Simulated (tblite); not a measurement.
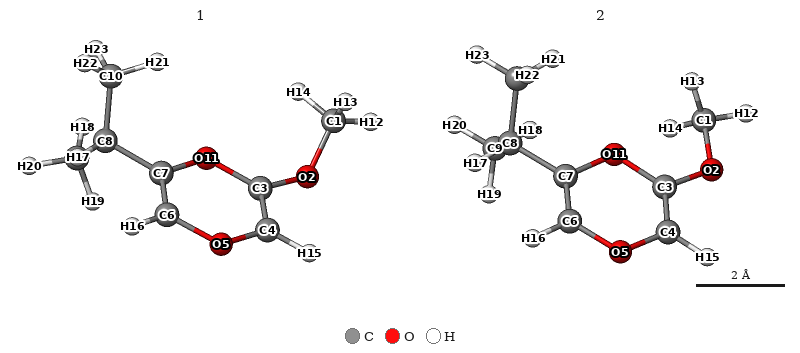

Two geometries of C₈H₁₂O₃, drawn at one scale. One is the start of a relaxation, the other its converged end. A ball-and-stick model, seen at a tilt.

The calculation used GFN2-xTB geometry optimisation, gas phase (tblite 0.8.0). 

Q: Which one is relaxed?

A: Structure 2 is the relaxed one. H13 moves most after the best rigid fit: 1.43 Å. By element the largest moves are H 1.43 Å, C 0.70 Å, O 0.52 Å. Among the contacts that change: C8–C10 1.490 → 1.530 Å, C10–H21 1.126 → 1.087 Å, C3–O11 1.409 → 1.380 Å, C10–H23 1.116 → 1.087 Å. Bond angles that change, for instance: C1–O2–C3 125.0° → 116.6°, C4–O5–C6 120.1° → 112.3°, O2–C3–O11 122.3° → 114.9°. Groups turn about C8–C10 by about 60°, O2–C3 by about 55°, C8–C9 by about 35°. Over 192 geometry steps the energy falls by 106.1 kJ/mol.

Time and hardware: the GFN2-xTB geometry optimisation behind this (23 atoms in its input) took 1.6 s of wall time on 2 threads of Intel Xeon Platinum 8488C, with a peak memory of 0.18 GiB. The host was shared with other jobs, which can slow a run.
